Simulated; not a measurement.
GeHClF$_{2}$: nudged elastic band

GeHClF$_{2}$, computed with RKS PBE0/def2-SVP.

One setting was made poor on purpose. It belongs to a series of runs on one base structure; here: band between the two ends. Figures and captions count atoms from 1; the log counts them from 0 in places.

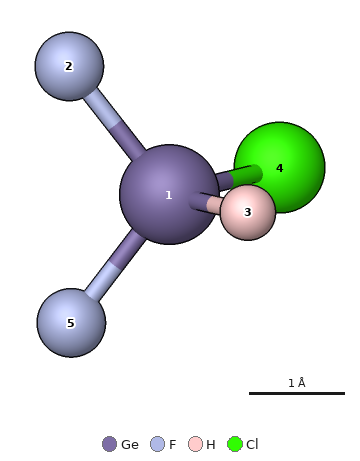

The structure as given in the input (ball-and-stick view, seen at a tilt; atoms are numbered from 1 in the order of the input). Sticks mark near contacts.

Input:
```yaml
crystal:
  periodic: [false, false, false]
  atoms:
    - { symbol: Ge, position_ang: [0.296896, 0.044417, 0.116939] }
    - { symbol: F, position_ang: [0.291258, 0.029498, 1.835948] }
    - { symbol: H, position_ang: [1.722234, -0.001049, -0.41144] }
    - { symbol: Cl, position_ang: [-0.807495, 1.735738, -0.527794] }
    - { symbol: F, position_ang: [-0.563792, -1.368003, -0.348854] }
basis:
  gaussian: { orbitals: def2-SVP }
hamiltonian:
  xc: pbe0
neb:
  order_check: false
  images: 7
  f_tol: 0.05
  max_iterations: 60
  spring: 0.1
  final_atoms:
    - { symbol: Ge, position_ang: [0.56045221, 0.5157029, -0.92700085] }
    - { symbol: F, position_ang: [1.10349749, 0.02319933, 1.32420461] }
    - { symbol: H, position_ang: [0.5754261, -0.72583077, 1.07843812] }
    - { symbol: Cl, position_ang: [-1.19177466, 1.72078174, -0.39671142] }
    - { symbol: F, position_ang: [-0.10850013, -1.09325221, -0.41413145] }
  initial_path:
    images:
      - { positions_ang: [[0.296896, 0.044417, 0.116939], [0.291258, 0.029498, 1.835948], [1.722234, -0.001049, -0.41144], [-0.807495, 1.735738, -0.527794], [-0.563792, -1.368003, -0.348854]] }
      - { positions_ang: [[0.22271728, 0.03335292, 0.0876139], [0.48709337, 0.02207247, 1.76252833], [1.71600534, -0.00124824, -0.20188662], [-0.86594113, 1.75494148, -0.5816732], [-0.62077386, -1.36851763, -0.40178341]] }
      - { positions_ang: [[0.14853856, 0.02228883, 0.0582888], [0.68292873, 0.01464695, 1.68910866], [1.70977668, -0.00144747, 0.00766676], [-0.92438725, 1.77414496, -0.6355524], [-0.67775571, -1.36903227, -0.45471281]] }
      - { positions_ang: [[0.07435984, 0.01122475, 0.0289637], [0.8787641, 0.00722142, 1.61568899], [1.70354802, -0.00164671, 0.21722014], [-0.98283338, 1.79334844, -0.68943161], [-0.73473757, -1.3695469, -0.50764222]] }
      - { positions_ang: [[0.00018111, 0.00016067, -0.0003614], [1.07459946, -0.00020411, 1.54226932], [1.69731936, -0.00184594, 0.42677352], [-1.04127951, 1.81255192, -0.74331081], [-0.79171943, -1.37006154, -0.56057163]] }
      - { positions_ang: [[0.14024889, 0.12904623, -0.23202126], [1.08182397, 0.00564675, 1.48775314], [1.41684605, -0.18284215, 0.58968967], [-1.0789033, 1.78960937, -0.65666096], [-0.6209146, -1.30085921, -0.52396158]] }
      - { positions_ang: [[0.28031666, 0.25793179, -0.46368113], [1.08904847, 0.01149761, 1.43323696], [1.13637273, -0.36383835, 0.75260582], [-1.11652708, 1.76666683, -0.57001112], [-0.45010978, -1.23165687, -0.48735154]] }
      - { positions_ang: [[0.42038443, 0.38681735, -0.69534099], [1.09627298, 0.01734847, 1.37872078], [0.85589942, -0.54483456, 0.91552197], [-1.15415087, 1.74372429, -0.48336127], [-0.27930496, -1.16245454, -0.45074149]] }
      - { positions_ang: [[0.56045221, 0.5157029, -0.92700085], [1.10349749, 0.02319933, 1.32420461], [0.5754261, -0.72583077, 1.07843812], [-1.19177466, 1.72078174, -0.39671142], [-0.10850013, -1.09325221, -0.41413145]] }
```

Run on 2 threads of Arm Neoverse V1, 24 GiB of memory available, shared host.

Run as:
```bash
dft run input.yaml --threads 2 --pin off --max-ram 3072MiB --backend cpu --events-out ev --progress --plain --runs-dir out
```

Output:
```
Engine: dft, aarch64-unknown-linux-gnu
Functional definition: PBE0
  parameter a = 0.25
  parameter kappa = 0.804
  parameter beta = 0.06672455060314922
  exchange = (1 - a)*pbe_x(kappa = kappa, mu = beta*pi^2/3) + a*exact_x
  correlation = pbe_c(beta = beta)
837 factors; integrals over basis functions are off by at most 3.9e-4 eV
mean field evaluation 1: about -74459.1232 eV, gradient 4.4e1 eV
mean field evaluation 2: about -74453.6157 eV, gradient 7.6e1 eV
mean field evaluation 4: about -74462.1771 eV, gradient 1.7e0 eV
mean field evaluation 8: about -74462.1949 eV, gradient 4.3e-2 eV
mean field -74462.19493947 eV, -2736.4351917371 hartree, gradient 4.2e-5 eV, S^2 0.000000; 0 other end points of the search recorded, 0 dependent functions left out
the calculation of the forces begins
reference -74462.19495942 eV, -2736.4351924701 hartree; 34, 34 occupied and 49, 49 virtual orbitals, 837 factors
839 factors; integrals over basis functions are off by at most 1.1e-3 eV
mean field evaluation 16: about -74458.7798 eV, gradient 4.1e1 eV
mean field -74461.53395358 eV, -2736.4109009535 hartree, gradient 1.1e-5 eV, S^2 0.000000; 0 other end points of the search recorded, 0 dependent functions left out
[... from here on the field's lines of each further geometry are left out, up to the last ...]
NEB iter   1: max|band force component| = 1.619e1 eV/Å  barrier→ = 4.1482 eV  barrier← = 3.4872 eV  Δτ_max = 0.2000 Å  (242 SCF iters)
NEB iter   2: max|band force component| = 2.123e0 eV/Å  barrier→ = 2.7651 eV  barrier← = 2.1041 eV  Δτ_max = 0.1965 Å  (233 SCF iters)
NEB iter   3: max|band force component| = 1.279e0 eV/Å  barrier→ = 2.4451 eV  barrier← = 1.7841 eV  Δτ_max = 0.1806 Å  (212 SCF iters)
NEB iter   4: max|band force component| = 9.440e-1 eV/Å  barrier→ = 2.5143 eV  barrier← = 1.8533 eV  Δτ_max = 0.1741 Å  (209 SCF iters)
NEB iter   5: max|band force component| = 7.067e-1 eV/Å  barrier→ = 2.3649 eV  barrier← = 1.7040 eV  Δτ_max = 0.2000 Å  (209 SCF iters)
NEB iter   6: max|band force component| = 7.359e0 eV/Å  barrier→ = 2.4898 eV  barrier← = 1.8288 eV  Δτ_max = 0.0992 Å  (206 SCF iters)
NEB iter   7: max|band force component| = 3.721e0 eV/Å  barrier→ = 2.2277 eV  barrier← = 1.5667 eV  Δτ_max = 0.1936 Å  (208 SCF iters)
NEB iter   8: max|band force component| = 3.802e0 eV/Å  barrier→ = 2.3659 eV  barrier← = 1.7049 eV  Δτ_max = 0.0961 Å  (212 SCF iters)
NEB iter   9: max|band force component| = 5.738e-1 eV/Å  barrier→ = 2.4188 eV  barrier← = 1.7578 eV  Δτ_max = 0.1337 Å  (210 SCF iters)
NEB iter  10: max|band force component| = 2.757e-1 eV/Å  barrier→ = 2.4408 eV  barrier← = 1.7798 eV  CI = image 3  Δτ_max = 0.0774 Å  (207 SCF iters)
NEB iter  11: max|band force component| = 1.387e-1 eV/Å  barrier→ = 2.4400 eV  barrier← = 1.7790 eV  CI = image 3  Δτ_max = 0.0448 Å  (208 SCF iters)
NEB iter  12: max|band force component| = 9.663e-2 eV/Å  barrier→ = 2.4396 eV  barrier← = 1.7786 eV  CI = image 3  Δτ_max = 0.0242 Å  (195 SCF iters)
NEB iter  13: max|band force component| = 5.923e-2 eV/Å  barrier→ = 2.4396 eV  barrier← = 1.7786 eV  CI = image 3  Δτ_max = 0.0038 Å  (182 SCF iters)
the calculation of the forces begins
reference -74461.40070097 eV, -2736.4060040104 hartree; 34, 34 occupied and 49, 49 virtual orbitals, 840 factors
838 factors; integrals over basis functions are off by at most 1.2e-3 eV
mean field -74459.75535721 eV, -2736.3455387425 hartree, gradient 3.7e-5 eV, S^2 0.000000; 1 other end points of the search recorded, 0 dependent functions left out
the calculation of the forces begins
reference -74459.75537713 eV, -2736.3455394744 hartree; 34, 34 occupied and 49, 49 virtual orbitals, 838 factors
NEB iter  14: max|band force component| = 1.498e-2 eV/Å  barrier→ = 2.4396 eV  barrier← = 1.7786 eV  CI = image 3  Δτ_max = 0.0000 Å  (344 SCF iters)
```

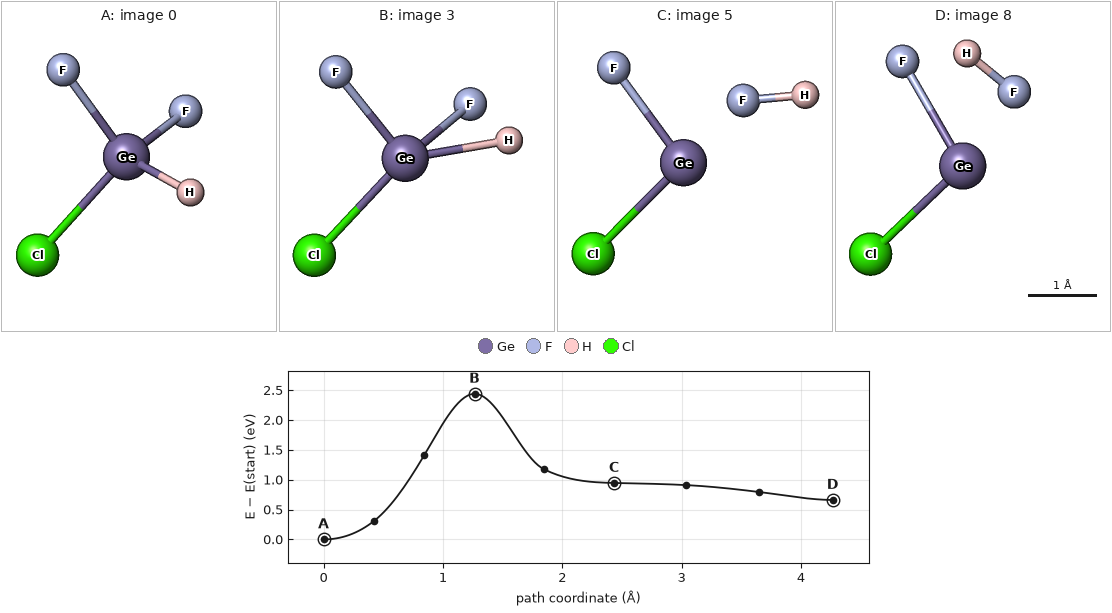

Images of the last band (counted from 0; ball-and-stick, seen at a tilt) above the energy along the path; the line is a cubic interpolation that uses the forces. The highest image is number 3, 2.440 eV above the start and 1.779 eV above the end (the climbing image); the end lies 0.661 eV above the start. The path is 4.27 Å long. The band converged in 14 iterations.

```
Total energy: -74459.75537713 eV, -2736.3455394744 hartree
Atom 0 at     0.255850     0.040641    -0.337348 Å, force     0.000582    -0.003315     0.001590 eV/Å
Atom 1 at     0.869476     0.023909     1.514843 Å, force    -0.001456     0.000110    -0.001510 eV/Å
Atom 2 at     1.673412    -0.025786     0.437719 Å, force     0.004468     0.001654     0.000821 eV/Å
Atom 3 at    -1.052594     1.723559    -0.555027 Å, force    -0.001445     0.002187    -0.000049 eV/Å
Atom 4 at    -0.807043    -1.321722    -0.395388 Å, force    -0.002149    -0.000636    -0.000851 eV/Å
Dipole moment:     0.383534     0.085559    -0.277748 e Å
this run last wrote the band of iteration 14 to [file]
```

The last band as extended XYZ (Å, eV, eV/Å):
```
5
Properties=species:S:1:pos:R:3:forces:R:3 image=0 energy=-74462.19494
Ge    0.2969    0.0444    0.1169    0.0157   0.0123   0.0178
F     0.2913    0.0295    1.8359   -0.0007  -0.0008  -0.0084
H     1.7222   -0.0010   -0.4114    0.0018  -0.0035  -0.0008
Cl   -0.8075    1.7357   -0.5278   -0.0069  -0.0013  -0.0025
F    -0.5638   -1.3680   -0.3489   -0.0098  -0.0067  -0.0060
5
Properties=species:S:1:pos:R:3:forces:R:3 image=1 energy=-74461.88742
Ge    0.2787    0.0501    0.0314    0.0573   0.0102   0.6003
F     0.4967    0.0339    1.7385   -0.7399   0.0178   0.5187
H     1.7820   -0.0282   -0.1390    0.0849   0.0123  -1.1257
Cl   -0.9346    1.6943   -0.5576    0.2925  -0.0419  -0.0061
F    -0.6838   -1.3095   -0.4085    0.3051   0.0016   0.0128
5
Properties=species:S:1:pos:R:3:forces:R:3 image=2 energy=-74460.78168
Ge    0.2648    0.0473   -0.1243    0.0833   0.0353   1.7472
F     0.6846    0.0305    1.6049   -1.5439   0.0778   0.7499
H     1.7600   -0.0297    0.1585    0.7025  -0.0398  -2.2415
Cl   -1.0101    1.7036   -0.5606    0.3803  -0.1610  -0.1126
F    -0.7603   -1.3112   -0.4139    0.3778   0.0878  -0.1431
5
Properties=species:S:1:pos:R:3:forces:R:3 image=3 energy=-74459.75536
Ge    0.2559    0.0406   -0.3373    0.0006  -0.0033   0.0016
F     0.8695    0.0239    1.5148   -0.0015   0.0001  -0.0015
H     1.6734   -0.0258    0.4377    0.0045   0.0017   0.0008
Cl   -1.0526    1.7236   -0.5550   -0.0014   0.0022   0.0000
F    -0.8070   -1.3217   -0.3954   -0.0021  -0.0006  -0.0009
5
Properties=species:S:1:pos:R:3:forces:R:3 image=4 energy=-74461.01825
Ge    0.1851    0.0135   -0.7016   -0.1260  -0.0470  -0.6714
F     1.0490    0.0241    1.4579    0.3388  -0.0091  -0.1199
H     1.7369   -0.0269    0.8150    0.1229   0.0044   0.6861
Cl   -1.1328    1.7426   -0.5407   -0.1665   0.0348   0.0546
F    -0.8990   -1.3127   -0.3659   -0.1691   0.0168   0.0506
5
Properties=species:S:1:pos:R:3:forces:R:3 image=5 energy=-74461.24913
Ge    0.1190    0.0443   -0.9657   -0.0158  -0.0004  -0.0309
F     1.0173    0.0212    1.3154    0.0158   0.0056  -0.0135
H     1.9357   -0.0962    1.2808    0.0156  -0.0067   0.0428
Cl   -1.2015    1.7406   -0.4953   -0.0085  -0.0039   0.0021
F    -0.9315   -1.2694   -0.4703   -0.0071   0.0054  -0.0006
5
Properties=species:S:1:pos:R:3:forces:R:3 image=6 energy=-74461.28483
Ge    0.2053    0.2741   -1.0407   -0.0014   0.0252  -0.0138
F     1.0807    0.1572    1.2634    0.0432   0.0419  -0.0169
H     1.5999   -0.5871    1.4505   -0.0555  -0.0537   0.0023
Cl   -1.2620    1.7790   -0.3912   -0.0154  -0.0063  -0.0010
F    -0.6847   -1.1826   -0.6173    0.0290  -0.0071   0.0294
5
Properties=species:S:1:pos:R:3:forces:R:3 image=7 energy=-74461.40068
Ge    0.3937    0.4608   -1.0151    0.0085   0.0272  -0.0043
F     1.1442    0.1040    1.2926    0.1047   0.0254  -0.0402
H     1.0001   -0.8068    1.4031   -0.1799  -0.0394  -0.0737
Cl   -1.2517    1.7819   -0.3959   -0.0230  -0.0169   0.0108
F    -0.3472   -1.0993   -0.6198    0.0897   0.0037   0.1074
5
Properties=species:S:1:pos:R:3:forces:R:3 image=8 energy=-74461.53395
Ge    0.5605    0.5157   -0.9270   -0.0033   0.0001   0.0114
F     1.1035    0.0232    1.3242    0.0142   0.0052   0.0077
H     0.5754   -0.7258    1.0784   -0.0073  -0.0045  -0.0134
Cl   -1.1918    1.7208   -0.3967   -0.0027   0.0028  -0.0070
F    -0.1085   -1.0933   -0.4141   -0.0009  -0.0036   0.0013
```

Summary:

| quantity | value |
| --- | --- |
| outcome | converged |
| highest image above the start | 2.440 eV |
| highest image above the end | 1.779 eV |
| wall time | 3.4 min (CPU time 6.4 min) |
| peak memory | 0.16 GiB |

Remarks:

A deliberately poor setting: spring. Whether the highest image is a saddle point, and of what order, was not checked.
